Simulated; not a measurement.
# Lattice dynamics of SiTe2 (model cell, started as rutile)

The cell of SiTe2 (model cell, started as rutile) is at rest. What are its phonons?

Program: an electronic-structure code. Level of theory: DFT r2SCAN, scalar-relativistic, plane waves, PAW. Results are calculated unless marked as measured.

The structure was built from a prototype and need not be the compound's stable phase.

## (1) The starting structure

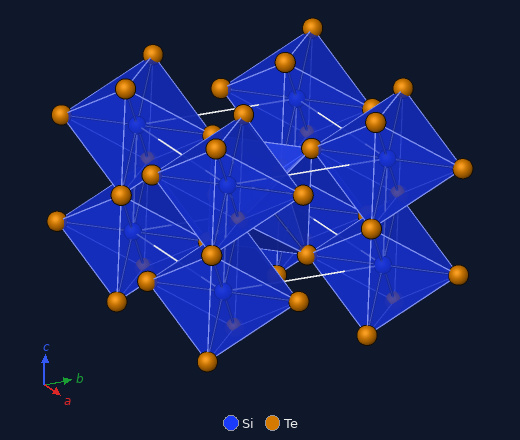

The cell as given, slightly off an axis (silicon blue, tellurium orange). Some periodic images of atoms are drawn too.

## (2) Linear response at the zone centre

The cell comes from relaxations at this level that are not shown. The zone centre is the only wavevector solved here; it holds the modes that light can see, as far as symmetry allows. No field response is asked, since the mesh shows no gap.

input.yaml reads:

```yaml
crystal:
  lattice:
    - [6.4836180842, 0.0, 0.0]
    - [0.0, 6.4836180842, 0.0]
    - [0.0, 0.0, 4.0218749053]
  atoms:
    - { symbol: Si, position: [0.0, 0.0, 0.0] }
    - { symbol: Si, position: [0.5, 0.5, 0.5] }
    - { symbol: Te, position: [0.30200707, 0.30200707, 0.0] }
    - { symbol: Te, position: [0.69799293, 0.69799293, 0.0] }
    - { symbol: Te, position: [0.80200707, 0.19799293, 0.5] }
    - { symbol: Te, position: [0.19799293, 0.80200707, 0.5] }
kpoints:
  mp_grid: { grid: [6, 6, 12] }
hamiltonian:
  xc: r2scan
scf:
  occupations: { method: methfessel_paxton, width: 0.2 }
output:
  eigenvalues: true
phonons:
  method: dfpt
```

Command:

```
$ dft run input.yaml --threads 8 --pin off --max-ram 14336MiB --backend cpu --events-out ev --progress --plain --runs-dir out
```

Numbers of over 12 decimals in the logs are rounded to 6 here.

Output:

```text
Engine: dft, aarch64-unknown-linux-gnu
Pseudopotentials: kind: paw
Pseudopotential: Si, paw, valence charge 4, recommended cutoff 500 eV (meta_gga), Si.paw
Pseudopotential: Te, paw, valence charge 16, recommended cutoff 500 eV (meta_gga), Te.paw
Functional definition: r2SCAN
  parameter k0 = 0.174
  parameter k1 = 0.065
  parameter a1 = 4.9479
  exchange = r2scan_x(k0 = k0, k1 = k1, a1 = a1)
  correlation = r2scan_c
Crystal: 6 atoms, lattice volume = 169.069 Å³
Basis set: ecut = 500 eV, 4307 PW (Γ), exchange–correlation on 240×240×150 points (125 copies of the dense FFT grid, shifted against one another)
Bands: 44, of which v1, the nominal top of the filled ones, is band 36 counted from 1 (35 counted from 0)
Symmetry: 16 space group operations
k-points: 220 of 432 (irreducible under 1 space group operation, time reversal used)
Non-local potential: Si, projectors of the file, l = 0: 2, l = 1: 2, l = 2: 2
Non-local potential: Te, projectors of the file, l = 0: 2, l = 1: 2, l = 2: 2, l = 3: 2
PAW form: soft (Blöchl's): semilocal exchange-correlation on the pseudo side does not see the compensation charge
PAW frozen core: Si, regenerated for the run's functional (the file was generated under x = pbe(κ = 0.804, μ = 0.219515), c = pbe(β = 0.066725))
PAW frozen core: Te, regenerated for the run's functional (the file was generated under x = pbe(κ = 0.804, μ = 0.219515), c = pbe(β = 0.066725))
PAW one-centre angular grid: Si, 302 points (default); XC on 160 Gauss nodes
PAW one-centre angular grid: Te, 590 points (default); XC on 160 Gauss nodes
Initial density: superposition of atomic densities (neutral atoms: chi_scale 0, normalization atom), corrected by the library's trained network
Initial wavefunctions: pseudopotential atomic-orbital guess
Functional: x = r2scan, c = r2scan; τ floored in thin density (d = 2e-4 eV/Å³)
SCF iter   1: F=—  HF=-29255.769189 eV  |F-HF|=—  |Δ(HF+E_count)|=         —  Δρ=5.00e-3  dr2=8.07e-2  dr2_τ=8.05e-3  ethr=1.77e-3  ⟨swp⟩=7.2  Hψ=40909  notcnv=0
preconditioner: auto → Kerker (q_TF=auto, 2.366 Å⁻¹)  [metal: Δε(μ)=0.015 eV  Ē_g=8.740 eV  σ=0.200 eV  W_gap=0.06  n_scr=38 (ndim 8)  ℏωp=16.2 eV  f_vac=0.001  D(μ)=3.39/eV (n_scr^D=18)]
SCF iter   2: F=—  HF=-29255.807534 eV  |F-HF|=—  |Δ(HF+E_count)|=   3.83e-2  S|Δr|=    0.00e0  Δρ=3.05e-3  dr2=2.69e-2  dr2_τ=1.03e-4  ethr=1.12e-4  ⟨swp⟩=2.0  Hψ=13784  notcnv=0
SCF iter   3: F=—  HF=-29255.803047 eV  |F-HF|=—  |Δ(HF+E_count)|=   4.49e-3  S|Δr|=    0.00e0  Δρ=5.38e-4  dr2=4.80e-4  dr2_τ=1.26e-5  ethr=3.73e-5  ⟨swp⟩=2.0  Hψ=11703  notcnv=0
SCF iter   4: F=—  HF=-29255.803114 eV  |F-HF|=—  |Δ(HF+E_count)|=   6.73e-5  S|Δr|=    0.00e0  Δρ=2.33e-4  dr2=1.61e-4  dr2_τ=9.19e-7  ethr=6.67e-7  ⟨swp⟩=3.0  Hψ=19498  notcnv=0
SCF iter   5: F=—  HF=-29255.803126 eV  |F-HF|=—  |Δ(HF+E_count)|=   1.20e-5  S|Δr|=    0.00e0  Δρ=8.54e-5  dr2=3.49e-5  dr2_τ=2.00e-7  ethr=2.24e-7  ⟨swp⟩=2.2  Hψ=11128  notcnv=0
SCF iter   6: F=—  HF=-29255.803129 eV  |F-HF|=—  |Δ(HF+E_count)|=   2.78e-6  S|Δr|=    0.00e0  Δρ=3.00e-5  dr2=3.55e-6  dr2_τ=1.63e-8  ethr=4.84e-8  ⟨swp⟩=2.0  Hψ=12425  notcnv=0
SCF iter   7: F=—  HF=-29255.803156 eV  |F-HF|=—  |Δ(HF+E_count)|=   2.72e-5  S|Δr|=    0.00e0  Δρ=9.23e-6  dr2=1.65e-7  dr2_τ=2.65e-9  ethr=4.93e-9  ⟨swp⟩=2.0  Hψ=12732  notcnv=0
SCF iter   8: F=—  HF=-29255.803156 eV  |F-HF|=—  |Δ(HF+E_count)|=   3.10e-8  S|Δr|=    0.00e0  Δρ=2.70e-6  dr2=1.34e-8  dr2_τ=4.68e-10  ethr=2.29e-10  ⟨swp⟩=3.0  Hψ=17868  notcnv=0
SCF iter   9: F=—  HF=-29255.803156 eV  |F-HF|=—  |Δ(HF+E_count)|=  9.39e-10  S|Δr|=    0.00e0  Δρ=8.18e-7  dr2=1.75e-9  dr2_τ=2.81e-11  ethr=1.86e-11  ⟨swp⟩=2.0  Hψ=17163  notcnv=0
SCF iter  10: F=—  HF=-29255.803156 eV  |F-HF|=—  |Δ(HF+E_count)|=  4.47e-10  S|Δr|=    0.00e0  Δρ=1.94e-7  dr2=9.73e-11  dr2_τ=7.31e-13  ethr=2.43e-12  ⟨swp⟩=2.0  Hψ=12809  notcnv=0
SCF iter  11: F=-29255.803156 eV  HF=-29255.803156 eV  |F-HF|=1.82e-11  |Δ(HF+E_count)|=  6.91e-11  S|Δr|=    0.00e0  Δρ=3.80e-8  dr2=2.97e-12  dr2_τ=2.56e-14  ethr=1.00e-12  ⟨swp⟩=12.8  Hψ=51254  notcnv=0
SCF 1 converged in 11 iterations: F = -29255.803156 eV  dr2 = 2.97e-12
  greatest PAW one-centre occupation: 0.997 electrons in one spin orbital (limit 2), on the Te atom at site 3 (counted from 0), in its partial waves of l = 2
DFPT response loops at Γ: preconditioner auto → Kerker (q_TF=auto, 2.366 Å⁻¹) (partly filled bands, converged f_vac=0.000); β = 1.00, the filter's whole step (`scf.mixing.beta` (0.50) is not read by the response loops under this deck's `scf.mixing.preconditioner`; to damp them name `kerker` or `kerker_dos`, under which they read `scf.mixing.beta`, and type it under 1.00, their step now; both keys bind the ground state too); Broyden in place of MSR1
SCF converged after 11 iterations
Stability not checked: this state was not tested for a lower state beside it, because cold or Methfessel-Paxton smearing, or corrected tetrahedra, fill the levels in a way that the test cannot read (fill_not_monotonic; see scf.lower_state_search)
Free energy (F): -29255.803156 eV
Harris-Foulkes:  -29255.803156 eV  (|F-HF|=1.82e-11)
Internal energy: -29255.803517 eV  (E = F + TS)
E sigma→0 (E₀):  -29255.803246 eV
Entropy (-TS):   0.000361 eV (0.060 meV/atom)
Fermi energy:    8.344207 eV
Step filling:    the computed levels leave a gap of 0.0022 eV = 0.0 smearing widths at the electron count; against every level under it full and every level over it empty, smearing changes F+E_penalty+E_count by +0.825 meV and its σ→0 estimate by +0.735 meV
--- Per-component energies (eV) ---
  E_band       = -1083.838604
  E_kinetic    = 801.014900
  E_local      = -5257.539130  (includes V_loc(G=0)·N_el)
  E_nonlocal   = -1193.894778
  E_hartree    = 3325.447240
  E_xc         = -562.332216
  E_vxc        = -544.833926  (∫ρ·V_xc dr)
  E_paw        = -19784.266267  (= ΣΔE_a)
  E_vpaw       = -1570.826685  (= ΣTr[D̂ρ^β])
  E_aug_tail   = -0.000147  (compensation charges beyond the density's cutoff)
  E_vtau       = 31.346562  (kinetic-family band-sum trace: ∫τ·v_τ [+ j·A + Jᵃ·Aᵃ] dr)
  E_ewald      = -6585.219673
  E_core_change = 0.986556  (= ΣΔE_core)
  E_smearing   = 0.000361  (= −TS)
  E_closure    = 0.000000  (closes the sum)
  Σ components = -29255.803156   (vs F -29255.803156, Δ=0.00e0)
--- Band table (eV; the first three rows and the last of 220) ---
  k-point 0: bands = [... 32 lower, 7.3473, 7.3473, 8.4306, 8.4306, 8.8177, 9.2756, 10.4549, 10.4549, ... 4 higher]
  k-point 1: bands = [... 32 lower, 6.8280, 7.7168, 8.4916, 8.4916, 9.1715, 9.2350, 10.7743, 10.7743, ... 4 higher]
  k-point 2: bands = [... 32 lower, 5.9169, 8.3202, 8.3202, 8.4108, 8.8579, 10.1906, 11.1121, 11.3737, ... 4 higher]
  k-point 219: bands = [... 32 lower, 7.1871, 7.1871, 7.6281, 7.6281, 8.2149, 8.2149, 11.8597, 11.8597, ... 4 higher]
--- Phonons (Γ-DFPT): 4 representative perturbations + reference, on 220 of 432 k-points (Σ response iterations 33) ---
  k mesh reduced under 1 symmetry operation, with k and −k counted as one. Each operation leaves every solved perturbation unchanged. A smaller set is not considered because the functional reads the kinetic-energy density
  ASR residual: 1.243e-4 → 0.000e0 eV/Å²; symmetrization residual: 2.546e-5 eV/Å²
  ASR residual per site (eV/Å²): 1.22e-4 1.22e-4 1.24e-4 1.24e-4 1.24e-4 1.24e-4
  Γ frequencies (cm⁻¹): -67.73 -67.73 -43.74 0.00 0.00 0.00 31.73 39.13 97.03 97.03 102.81 102.81 123.82 139.12 214.10 265.12 282.60 282.60
  non-analytic LO–TO correction: not included (Born effective charges unavailable; polar crystals: no LO–TO splitting at Γ)
```

The job ended after 14 min (8 threads of Arm Neoverse N1, shared host; peak memory 7.5 GiB).

This step gave:

```yaml
volume_per_atom: 28.18 Å³
gap_on_the_k_mesh: 0 eV
sum_rule_residual_before_enforcement: 1.24e-4 eV/Å²
point_group: 4/mmm
highest_optical_mode_at_the_zone_centre_no_lo_to_term: 282.6 cm⁻¹
lowest_optical_zone_centre_mode: -67.73 cm⁻¹
```

Patterns of degenerate modes are one choice out of their space. Modes at Γ, with each element's share of the kinetic energy (negative means imaginary):

| mode | frequency (cm⁻¹) | symmetry | Si % | Te % |
| --- | --- | --- | --- | --- |
| 1 | -67.7 | Eu | 51 | 49 |
| 2 | -67.7 | Eu | 51 | 49 |
| 3 | -43.7 | B1g | 0 | 100 |
| 4 | 0.0 | acoustic | 10 | 90 |
| 5 | 0.0 | acoustic | 10 | 90 |
| 6 | 0.0 | acoustic | 10 | 90 |
| 7 | 31.7 | B1u | 30 | 70 |
| 8 | 39.1 | A2g | 0 | 100 |
| 9 | 97.0 | Eg | 0 | 100 |
| 10 | 97.0 | Eg | 0 | 100 |
| 11 | 102.8 | Eu | 46 | 54 |
| 12 | 102.8 | Eu | 46 | 54 |
| 13 | 123.8 | A1g | 0 | 100 |
| 14 | 139.1 | B2g | 0 | 100 |
| 15 | 214.1 | B1u | 70 | 30 |
| 16 | 265.1 | A2u | 90 | 10 |
| 17 | 282.6 | Eu | 93 | 7 |
| 18 | 282.6 | Eu | 93 | 7 |

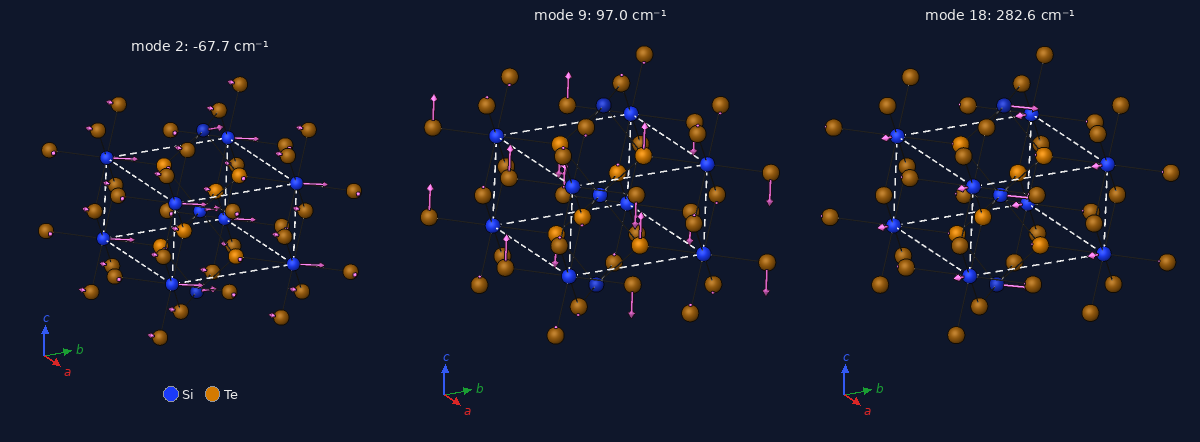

Displacement patterns of modes 2, 9 and 18 at Γ; arrows are exaggerated. Some periodic images of atoms are drawn too.

Before it was imposed, the acoustic sum rule was missed by 1.2e-4 eV/Å². Small misses are needed for a sound result but don't prove that mesh and cutoff are converged. The lowest optical mode is imaginary, 67.7i cm⁻¹, so the energy falls along it.

## (3) Results

| Item | Value |
| --- | --- |
| space group (within 0.01 Å) | P4_2/mnm |
| volume per atom | 28.2 Å³ |
| electronic character | no gap on this mesh |
| highest optical mode at the zone centre (no LO-TO term) | 283 cm⁻¹ |
| lowest optical zone-centre mode | -67.7 cm⁻¹ |
| imaginary modes at Γ (the only wavevector solved) | yes |

What this shows: A zone-centre mode is imaginary (67.7i cm⁻¹), so this structure is not a minimum of the energy. The optical modes at Γ span -68 to 283 cm⁻¹ (negative means imaginary). No dispersion was computed. The highest mode in this list at Γ, 282.6 cm⁻¹, is mostly motion of Si (93 % of the kinetic energy). With no gap, or one that is small against the smearing, the frequencies hang on the k mesh and the smearing, most of all near Kohn anomalies. A semilocal functional can close a gap that the real compound would have, so the metallic treatment may be an artefact of the level. Spin-orbit coupling is left out, which can matter for the heavy elements here. The starting cell was built on a prototype and not taken from a measurement, so the phase need not exist. These are harmonic frequencies at zero temperature: anharmonic shifts, linewidths and thermal expansion are left out.

[Logs are printed without paths, hosts, clocks, repeated set-up lines and the standing remarks that a program may print on its own settings, such as how far it seeks lower states.]

[Hosts, paths, dates, database ids (printed as entryN), source tags and the programs' standing remarks are cut or masked in the printed files.]
